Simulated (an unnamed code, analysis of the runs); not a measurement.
# Scatterers in a linear Cu chain, part 4 of 6

Aim: how strongly do single defects scatter electrons in this chain?

unnamed code; DFT RPBE, plane waves, PAW; relaxation of a chain's period (the session's first sound run).

So far, conductance of the junction (G₀): step 5 (transmission between the leads, 13 atoms, spin collinear …) 0.953.

**7. Relaxing the junction, 13 atoms, spin none, defect one Cu replaced by Zn**

This step: DFT RPBE, plane waves, PAW; relaxation of a junction in a chain, ends held (unnamed code).

System of this step: linear Cu chain, one Cu replaced by Zn. The cell holds 13 atoms: 12 Cu and 1 Zn. Its edges and angles: a = 7.500 Å, b = 7.500 Å, c = 30.295 Å, α = 90.0°, β = 90.0°, γ = 90.0°. Regions: held atoms, 7 atoms (7 Cu); free atoms, 6 atoms (5 Cu and 1 Zn). Vacuum lies along a and b. The structure's axis is c.

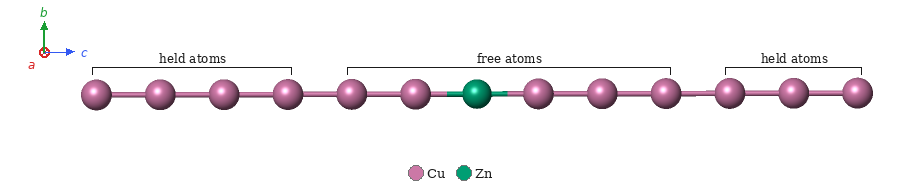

The cell of this step (copper pink, zinc teal).

6 atoms at the defect are free to relax, while 7 stay where the perfect chain has them, so that the ends still repeat as a lead.

Input file input.yaml:

```yaml
crystal:
  lattice:
    - [7.5, 0.0, 0.0]
    - [0.0, 7.5, 0.0]
    - [0.0, 0.0, 30.2951046627]
  atoms:
    - { symbol: Cu, position: [0.5, 0.5, 0.0] }
    - { symbol: Cu, position: [0.5, 0.5, 0.07738012] }
    - { symbol: Cu, position: [0.5, 0.5, 0.154760239] }
    - { symbol: Cu, position: [0.5, 0.5, 0.232140359] }
    - { symbol: Cu, position: [0.5, 0.5, 0.309520478] }
    - { symbol: Cu, position: [0.5, 0.5, 0.386900598] }
    - { symbol: Zn, position: [0.5, 0.5, 0.46130994] }
    - { symbol: Cu, position: [0.5, 0.5, 0.535719283] }
    - { symbol: Cu, position: [0.5, 0.5, 0.613099402] }
    - { symbol: Cu, position: [0.5, 0.5, 0.690479522] }
    - { symbol: Cu, position: [0.5, 0.5, 0.767859641] }
    - { symbol: Cu, position: [0.5, 0.5, 0.845239761] }
    - { symbol: Cu, position: [0.5, 0.5, 0.92261988] }
kpoints:
  mp_grid: { grid: [1, 1, 2] }
scf:
  occupations: { method: fermi_dirac, width: 0.05 }
hamiltonian:
  xc: rpbe
relax:
  constraints: [{ sites: [0, 1, 2, 3, 10, 11, 12] }]
  f_tol: 0.03
  max_steps: 40
```

The run is started by

```sh
$ dft run input.yaml --threads 4 --pin off --max-ram 8192MiB --backend cpu --events-out ev --progress --plain --runs-dir out
```

Numbers of over 12 decimals in the logs are rounded to 6 here.

What it wrote:

```text
[...]
Crystal: 13 atoms, lattice volume = 1704.100 Å³
Basis set: ecut = 420 eV, 33365 PW (Γ), exchange–correlation on 108×108×432 points (8 copies of the dense FFT grid, shifted against one another)
Bands: 144, of which v1, the nominal top of the filled ones, is band 120 counted from 1 (119 counted from 0)
Symmetry: 8 space group operations
k-points: 2
[...]
SCF iter   1: F=—  HF=-82868.280935 eV  |F-HF|=—  |Δ(HF+E_count)|=         —  Δρ=5.92e-3  dr2=4.90e-1  ethr=1.77e-3  ⟨swp⟩=7.5  Hψ=1233  notcnv=0  defer=6
[...]
SCF iter  11: F=-82868.277556 eV  HF=-82868.277577 eV  |F-HF|=2.07e-5  |Δ(HF+E_count)|=   1.30e-5  Δρ=2.94e-5  dr2=1.92e-5  ethr=9.37e-9  ⟨swp⟩=4.0  Hψ=793  notcnv=0
SCF 1 converged in 11 iterations: F = -82868.277556 eV  dr2 = 1.92e-5
[...]
relax step   1: F+E_penalty+E_count = -82868.27755606 eV  Δ(F+E_penalty+E_count) = +0.000e0 eV  max|allowed force component| = 6.537e-1 eV/Å  Δτ_max = 0.0000 Å  (11 SCF iters, dr2 threshold 2.25e-5 eV, accepted)
[...]
SCF iter   7: F=-82868.315864 eV  HF=-82868.315874 eV  |F-HF|=1.02e-5  |Δ(HF+E_count)|=   2.11e-5  Δρ=2.02e-5  dr2=9.15e-6  ethr=1.11e-8  ⟨swp⟩=3.5  Hψ=756  notcnv=0
SCF 2 converged in 7 iterations: F = -82868.315864 eV  dr2 = 9.15e-6
relax step   2: F+E_penalty+E_count = -82868.31586394 eV  Δ(F+E_penalty+E_count) = -3.831e-2 eV  max|allowed force component| = 3.626e-1 eV/Å  Δτ_max = 0.0439 Å  (7 SCF iters, dr2 threshold 2.67e-5 eV, accepted)
SCF iter   1: F=—  HF=-82868.335696 eV  |F-HF|=—  |Δ(HF+E_count)|=         —  Δρ=7.71e-4  dr2=7.96e-3  ethr=3.05e-5  ⟨swp⟩=5.5  Hψ=824  notcnv=0  defer=35
[...]
SCF iter   8: F=-82868.333858 eV  HF=-82868.333866 eV  |F-HF|=8.09e-6  |Δ(HF+E_count)|=   2.76e-6  Δρ=1.79e-5  dr2=8.00e-6  ethr=3.42e-9  ⟨swp⟩=4.0  Hψ=770  notcnv=0
SCF 3 converged in 8 iterations: F = -82868.333858 eV  dr2 = 8.00e-6
relax step   3: F+E_penalty+E_count = -82868.33385802 eV  Δ(F+E_penalty+E_count) = -1.799e-2 eV  max|allowed force component| = 4.246e-2 eV/Å  Δτ_max = 0.0545 Å  (8 SCF iters, dr2 threshold 8.22e-6 eV, accepted)
SCF iter   1: F=—  HF=-82868.334353 eV  |F-HF|=—  |Δ(HF+E_count)|=         —  Δρ=7.44e-5  dr2=1.22e-4  ethr=2.66e-7  ⟨swp⟩=4.0  Hψ=675  notcnv=0  defer=35
[...]
SCF iter  10: F=-82868.334046 eV  HF=-82868.334046 eV  |F-HF|=1.05e-7  |Δ(HF+E_count)|=   1.15e-7  Δρ=1.19e-6  dr2=3.55e-8  ethr=4.17e-11  ⟨swp⟩=4.0  Hψ=756  notcnv=0
SCF 4 converged in 10 iterations: F = -82868.334046 eV  dr2 = 3.55e-8
relax step   4: F+E_penalty+E_count = -82868.33404634 eV  Δ(F+E_penalty+E_count) = -1.883e-4 eV  max|allowed force component| = 8.590e-3 eV/Å  Δτ_max = 0.0054 Å  (10 SCF iters, accepted)
SCF converged after 10 iterations
Free energy (F): -82868.334046 eV
[...]
Internal energy: -82868.168667 eV  (E = F + TS)
E sigma→0 (E₀):  -82868.251357 eV
Entropy (-TS):   -0.165379 eV (-12.721 meV/atom)
Fermi energy:    -3.090348 eV
[...]
--- Forces (eV/Å), atoms counted from 1 ---
  atom   1  Cu     0.00000000     0.00000000     0.01177584
  atom   2  Cu     0.00000000     0.00000000    -0.01301831
  atom   3  Cu     0.00000000     0.00000000     0.00560058
  atom   4  Cu    -0.00000000     0.00000000    -0.20845181
  atom   5  Cu    -0.00000000     0.00000000    -0.00659595
  atom   6  Cu     0.00000000     0.00000000     0.00570817
  atom   7  Zn     0.00000000     0.00000000    -0.00029012
  atom   8  Cu     0.00000000     0.00000000    -0.00565194
  atom   9  Cu    -0.00000000     0.00000000     0.00859050
  atom  10  Cu     0.00000000     0.00000000    -0.00124583
  atom  11  Cu    -0.00000000     0.00000000     0.19353084
  atom  12  Cu     0.00000000     0.00000000     0.02317159
  atom  13  Cu     0.00000000     0.00000000    -0.01312955
  max |Σ_I F_I| component: 6.00e-6 eV/Å
--- Relaxed structure (4 steps of the walk, 4 accepted, 0 SCFs on fresh bases) ---
  F+E_penalty+E_count = -82868.33404634 eV   max|allowed force component| = 8.590e-3 eV/Å
  atoms:
    - { symbol: Cu, position: [0.5, 0.5, 2.3076924986316252e-10] }
    - { symbol: Cu, position: [0.5, 0.5, 0.077380] }
    - { symbol: Cu, position: [0.5, 0.5, 0.154760] }
    - { symbol: Cu, position: [0.5, 0.5, 0.232140] }
    - { symbol: Cu, position: [0.5, 0.5, 0.308360] }
    - { symbol: Cu, position: [0.5, 0.5, 0.384800] }
    - { symbol: Zn, position: [0.5, 0.5, 0.461972] }
    - { symbol: Cu, position: [0.5, 0.5, 0.539144] }
    - { symbol: Cu, position: [0.5, 0.5, 0.615574] }
    - { symbol: Cu, position: [0.5, 0.5, 0.691861] }
    - { symbol: Cu, position: [0.5, 0.5, 0.767860] }
    - { symbol: Cu, position: [0.5, 0.5, 0.845240] }
    - { symbol: Cu, position: [0.5, 0.5, 0.922620] }
```

Elapsed: 62 s, on 4 threads of Arm Neoverse N1, shared host; peak memory 2.5 GiB; 4 min of CPU time.

The steps of the relaxation:

| step | energy less that of the first step (eV) | largest force component (eV/Å) |
| --- | --- | --- |
| 1 | 0.0000 | 0.6537 |
| 2 | -0.0383 | 0.3626 |
| 3 | -0.0563 | 0.0425 |
| 4 | -0.0565 | 0.0086 |

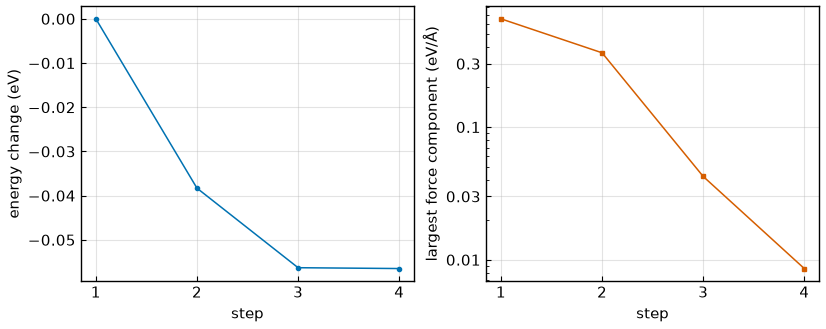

Energy and largest force along the relaxation.

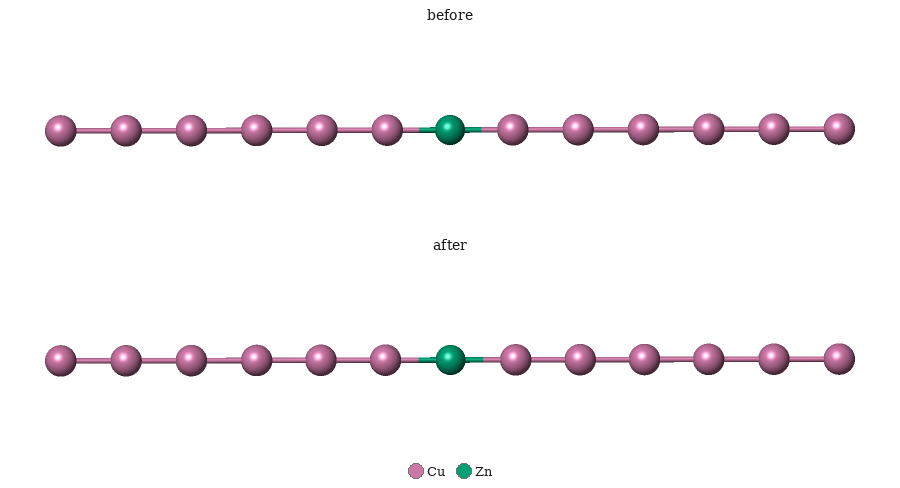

Before and after, at one scale.

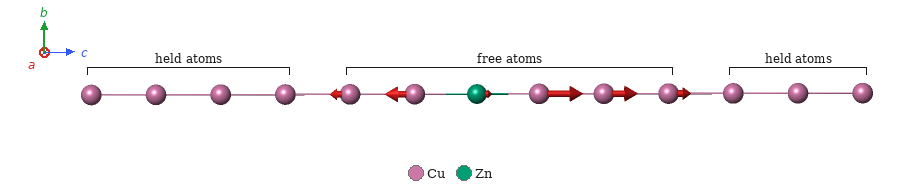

Displacements in the relaxation, exaggerated; the longest in the cell stands for 0.10 Å.

The atoms that moved most (Å):

| atom | dx | dy | dz | length |
| --- | --- | --- | --- | --- |
| Cu8 | 0.000 | 0.000 | 0.104 | 0.104 |
| Cu9 | 0.000 | 0.000 | 0.075 | 0.075 |
| Cu6 | 0.000 | 0.000 | -0.064 | 0.064 |
| Cu10 | 0.000 | 0.000 | 0.042 | 0.042 |
| Cu5 | 0.000 | 0.000 | -0.035 | 0.035 |
| Zn7 | 0.000 | 0.000 | 0.020 | 0.020 |

Numbers from this step:

```
energy at zero smearing : -82868.2514 eV
```

The largest force component on a free atom ends at 0.009 eV/Å, under the limit of 0.03. Zn ends nearest to Cu at 2.34 Å and Cu at 2.34 Å.

**8. Transmission between the leads, 13 atoms, spin none, defect one Cu replaced by Zn**

This step: DFT RPBE, plane waves, PAW; transmission of a junction in a chain (unnamed code).

The transmission is computed for this geometry, without spin, unlike the transmission run before.

Input file input.yaml:

```yaml
crystal:
  lattice:
    - [7.5, 0.0, 0.0]
    - [0.0, 7.5, 0.0]
    - [0.0, 0.0, 30.2951046627]
  atoms:
    - { symbol: Cu, position: [0.5, 0.5, 2.0e-10] }
    - { symbol: Cu, position: [0.5, 0.5, 0.0773801197] }
    - { symbol: Cu, position: [0.5, 0.5, 0.1547602392] }
    - { symbol: Cu, position: [0.5, 0.5, 0.2321403587] }
    - { symbol: Cu, position: [0.5, 0.5, 0.3083595203] }
    - { symbol: Cu, position: [0.5, 0.5, 0.3848003623] }
    - { symbol: Zn, position: [0.5, 0.5, 0.4619722772] }
    - { symbol: Cu, position: [0.5, 0.5, 0.5391442454] }
    - { symbol: Cu, position: [0.5, 0.5, 0.6155740384] }
    - { symbol: Cu, position: [0.5, 0.5, 0.6918605775] }
    - { symbol: Cu, position: [0.5, 0.5, 0.7678596412] }
    - { symbol: Cu, position: [0.5, 0.5, 0.8452397607] }
    - { symbol: Cu, position: [0.5, 0.5, 0.9226198802] }
kpoints:
  mp_grid: { grid: [1, 1, 4] }
scf:
  occupations: { method: fermi_dirac, width: 0.05 }
hamiltonian:
  xc: rpbe
output:
  transmission:
    e_range: [-2, 2]
    de: 0.035
    kmesh: [1, 1]
    reduced_basis: true
    leads: [[12, 0]]
  dos: { projected: true, e_range: [-4, 3] }
  write_potential: true
  write_density: true
  volumetric_format: npy
```

What it wrote:

```text
[...]
Crystal: 13 atoms, lattice volume = 1704.100 Å³
Basis set: ecut = 420 eV, 33365 PW (Γ)
Bands: 144, of which v1, the nominal top of the filled ones, is band 120 counted from 1 (119 counted from 0)
Symmetry: 8 space group operations
[...]
k-points: 3 of 4 (time reversal used)
[...]
SCF iter   1: F=—  HF=-82868.345344 eV  |F-HF|=—  |Δ(HF+E_count)|=         —  Δρ=6.52e-3  dr2=6.11e-1  ethr=1.77e-3  ⟨swp⟩=7.3  Hψ=1834  notcnv=0  defer=13
[...]
SCF iter  15: F=-82868.331233 eV  HF=-82868.331233 eV  |F-HF|=1.62e-7  |Δ(HF+E_count)|=   3.94e-8  Δρ=1.96e-6  dr2=6.80e-8  ethr=4.17e-11  ⟨swp⟩=12.0  Hψ=1539  notcnv=0
SCF 1 converged in 15 iterations: F = -82868.331233 eV  dr2 = 6.80e-8
[...]
transmission: 38 of 228 steps passed
transmission: 76 of 228 steps passed
[...]
transmission: 228 of 228 steps passed
[...]
SCF converged after 15 iterations
Free energy (F): -82868.331233 eV
[...]
Internal energy: -82868.191497 eV  (E = F + TS)
E sigma→0 (E₀):  -82868.261365 eV
Entropy (-TS):   -0.139735 eV (-10.749 meV/atom)
Fermi energy:    -3.044224 eV
[...]
--- Band table (eV) ---
  k-point 0: bands = [... 116 lower, -3.2544, -3.2068, -3.1581, -3.1581, -2.7044, -2.6899, -1.3214, -1.2341, ... 20 higher]
  k-point 1: bands = [... 116 lower, -3.2479, -3.2061, -3.1602, -3.1602, -2.9507, -2.3958, -1.6789, -0.8632, ... 20 higher]
  k-point 2: bands = [... 116 lower, -3.2137, -3.1626, -3.1626, -3.1583, -3.1463, -2.0677, -2.0387, -0.5208, ... 20 higher]
--- Transmission ---
  basis      : 497 plane waves across, 38 finite elements along
  points     : 1, standing for a mesh of 1 x 1
[...]
filled         : 51.8 meV over the level at which it is neutral
    channels       : 1.000000e0 a spin
[...]
junction   : crystal 0 to crystal 0, 0.47 to 28.42 Å
    transmission   : 9.936832e-1 a spin
    error estimate : 5.620099e-5 a spin from the reduction of the transverse basis, at the most 1.174512e-3 at -0.145000 eV
    conductance    : 1.3703e14 S/m² at 300 K (1.3856e14 on every other energy)
[...]
resistance     : 4.1371e-4 Ω µm² beyond half of each lead's own
```

Run time: 1.9 min. Hardware: 4 threads; peak memory 2.9 GiB.

Numbers from this step:

```yaml
energy_at_zero_smearing: -82868.2614 eV
transmission_at_the_energy_nearest_the_fermi_level_one_spin: 0.9937
step_of_the_lead_s_hamiltonian: 2.3 meV
conductance_of_the_junction: 0.9948 G₀
```

The transmission, one spin by energy, zero at the Fermi level:

| energy (eV) | transmission, one spin |
| --- | --- |
| -2.0000 | 0.973 |
| -1.7550 | 0.978 |
| -1.5800 | 1.37 |
| -1.5100 | 1.16 |
| -1.2650 | 1.16 |
| -0.9850 | 0.936 |
| -0.7400 | 1.02 |
| -0.5650 | 1.07 |
| -0.4950 | 1.07 |
| -0.2500 | 1.05 |
| -0.0050 | 0.994 |
| 0.2400 | 0.997 |
| 0.4850 | 1.000 |
| 0.7650 | 0.999 |
| 1.0100 | 0.996 |
| 1.2550 | 0.990 |
| 1.5000 | 0.983 |
| 1.7450 | 0.973 |

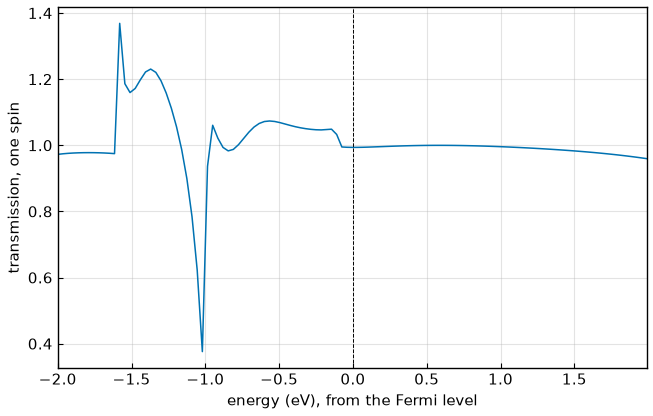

Transmission, one spin, plotted against energy.

Table of open channels of the lead, one spin by energy, zero at the Fermi level:

| energy (eV) | open channels of the lead, one spin |
| --- | --- |
| -2.000 | 1 |
| -1.790 | 1 |
| -1.615 | 1 |
| -1.405 | 3 |
| -1.195 | 3 |
| -0.985 | 4 |
| -0.810 | 4 |
| -0.600 | 6 |
| -0.390 | 4 |
| -0.215 | 4 |
| -0.005 | 1 |
| 0.205 | 1 |
| 0.415 | 1 |
| 0.590 | 1 |
| 0.800 | 1 |
| 1.010 | 1 |
| 1.185 | 1 |
| 1.395 | 1 |
| 1.605 | 1 |
| 1.815 | 1 |

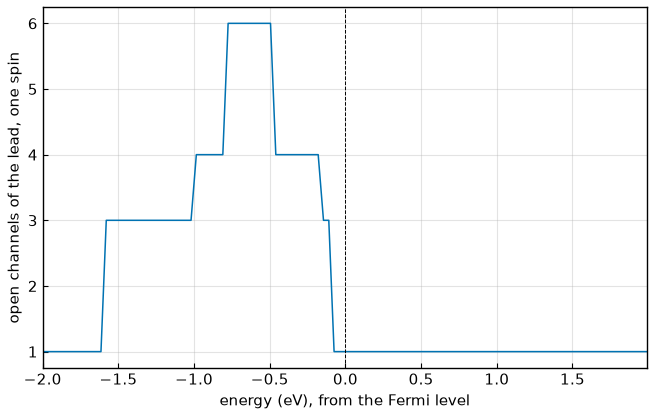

Open channels of the lead, one spin, plotted against energy.

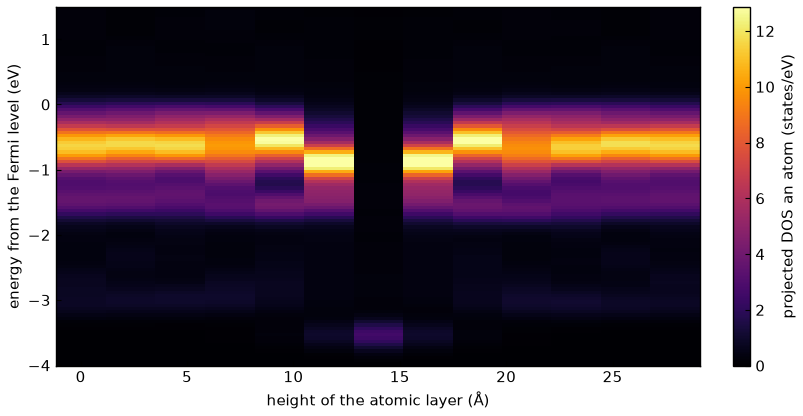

Projected DOS an atom over height of the atomic layer and energy from the Fermi level. Layers: Cu Cu Cu Cu Cu Cu Zn Cu Cu Cu Cu Cu Cu (hydrogen named only where alone); broadened by a Gaussian of 0.15 eV, since few k-points sample the long cell.

The conductance is 0.995 G₀, with 1 channel a spin open in the lead. The lead's Hamiltonian steps by 2.3 meV, which the program lets pass, though it counts in the error estimate.

**9. Landauer integrals**

This step: Landauer integrals over the computed T(E), interpolated linearly between its energies (analysis of the runs above).

This step gave:

- conductance at 300 K, interpolated from T(E): 0.9952 G₀
- thermopower at 300 K: 0.5041 μV/K
- Lorenz number over L0: 1.007

T(E) held rigid; rough near sharp steps of T(E). Table of conductance at 300 K by shift of the leads' level:

| shift of the leads' level (eV) | conductance at 300 K (G₀) |
| --- | --- |
| -1.50 | 1.18 |
| -1.25 | 1.13 |
| -1.00 | 0.755 |
| -0.75 | 1.02 |
| -0.50 | 1.07 |
| -0.25 | 1.05 |
| 0.00 | 0.995 |
| 0.25 | 0.997 |
| 0.50 | 1.000 |
| 0.75 | 0.999 |
| 1.00 | 0.996 |
| 1.25 | 0.990 |
| 1.50 | 0.983 |

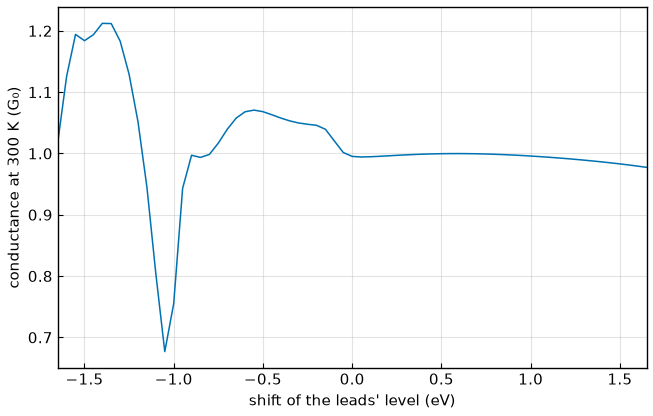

Conductance at 300 K against shift of the leads' level.

T(E) held rigid; rough near sharp steps of T(E). Table of thermopower at 300 K by shift of the leads' level:

| shift of the leads' level (eV) | thermopower at 300 K (μV/K) |
| --- | --- |
| -1.50 | -0.0639 |
| -1.25 | 8.54 |
| -1.00 | -29.8 |
| -0.75 | -2.98 |
| -0.50 | 0.518 |
| -0.25 | 0.280 |
| 0.00 | 0.504 |
| 0.25 | -0.115 |
| 0.50 | -0.0329 |
| 0.75 | 0.0592 |
| 1.00 | 0.131 |
| 1.25 | 0.189 |
| 1.50 | 0.255 |

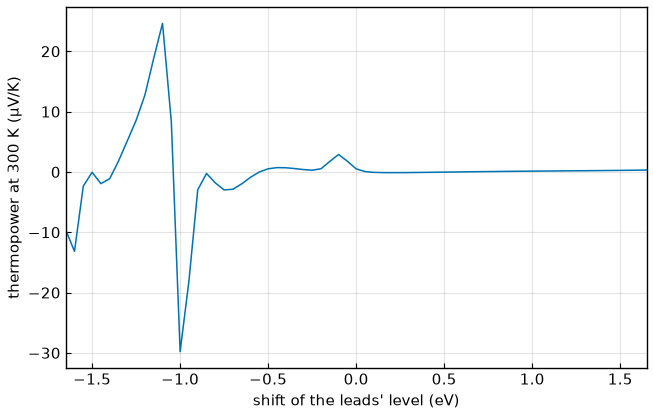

Thermopower at 300 K against shift of the leads' level.

The two levels move by half the bias each and T(E) is held rigid. Table of current from the zero-bias T(E) by bias:

| bias (V) | current from the zero-bias T(E) (μA) |
| --- | --- |
| 0.000 | 0 |
| 0.100 | 7.72 |
| 0.200 | 15.5 |
| 0.300 | 23.3 |
| 0.400 | 31.2 |
| 0.500 | 39.1 |
| 0.600 | 47.1 |
| 0.700 | 55.0 |
| 0.800 | 63.0 |
| 0.900 | 70.9 |
| 1.000 | 78.9 |
| 1.100 | 87.0 |
| 1.200 | 95.0 |
| 1.300 | 103 |
| 1.400 | 111 |
| 1.500 | 119 |
| 1.600 | 127 |
| 1.700 | 134 |
| 1.800 | 142 |
| 1.900 | 150 |
| 2.000 | 157 |

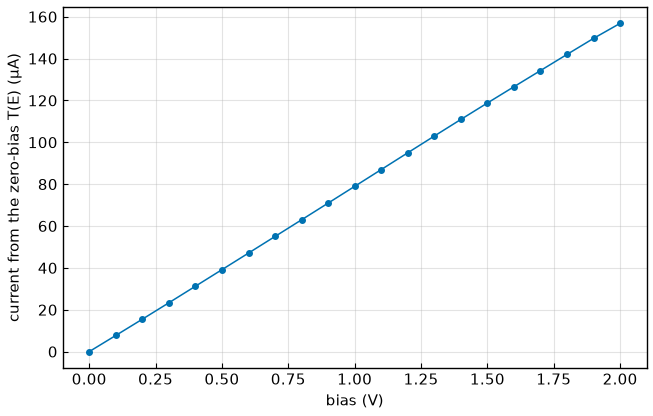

Current from the zero-bias T(E) against bias.

The thermopower is 0.504 μV/K. The Lorenz ratio is 1.01, where the Wiedemann-Franz law gives 1. Moving the level by up to 0.1 eV either way gives -0.071 to 2.9 μV/K.

(Part 4 of 6 ends here.)

[Logs are printed without paths, hosts, clocks, repeated set-up lines and the standing remarks that a program may print on its own settings, such as how far it seeks lower states.]

[Hosts, paths, dates, database ids (printed as entryN), source tags and the programs' standing remarks are cut or masked in the printed files.]
